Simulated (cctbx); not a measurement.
# Structure factors of MgSc: free atoms against the crystal

MgSc, cubic, space group Pm3̄m (No. 221), with a = 3.593 Å. Static structure factors of the conventional cell, from a PBE density from GPAW (a 450 eV cutoff and 7 × 7 × 7 k-points), are set against those of free spherical atoms at the same places. The geometry is the one relaxed with PBE. The right panel gives the relative changes of the structure factors for X-rays and for electrons, without the weakest reflections.

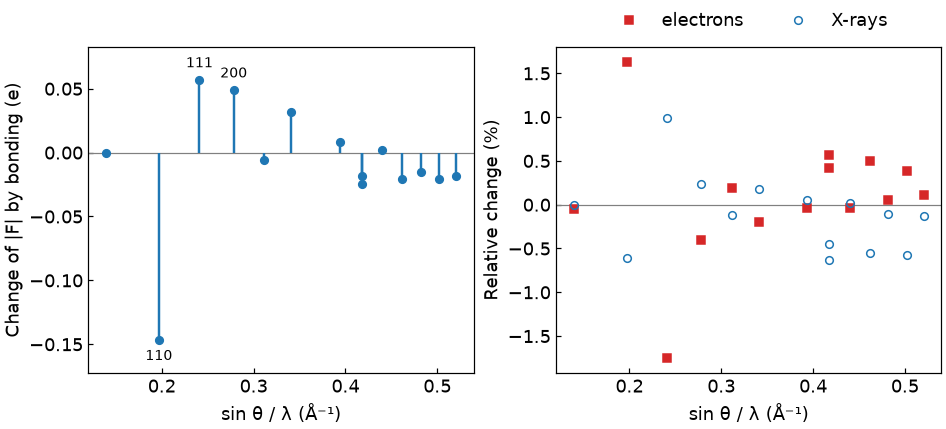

Among the reflections shown the largest change is on 110: |F| goes from 23.97 to 23.82 e, a change of −0.6 %. Past 0.34 Å⁻¹ no reflection shown changes by more than 0.04 e. The outer electrons, which bonding moves, are spread out in space, so they scatter to low angles; the compact cores rule the rest. Electrons feel the nuclei and the electrons together, and at low angles the two nearly cancel, so the same change of density weighs more: for electrons the structure factor of 111 changes by −1.8 %, for X-rays by 1.0 %.

The structure is taken as given: this run doesn't tell whether it is the form that the compound takes at room conditions.

Values given without a source come from calculations.

Measured cost of this study's runs, whether or not they are used above (MgSc), on shared hosts:

| program | run | level | atoms | k-mesh | cutoff | hardware | wall time |
| --- | --- | --- | --- | --- | --- | --- | --- |
| GPAW | SCF and density | PBE | 2 | 7×7×7 | 450 eV | 4 MPI ranks of Arm Neoverse V1 | 6.1 s |
| cctbx | structure factors | – | – | – | – | 1 thread of Arm Neoverse V1 | 0.29 s |

Each time is that of one step. Some steps read the files of earlier runs, which need not all be listed here.
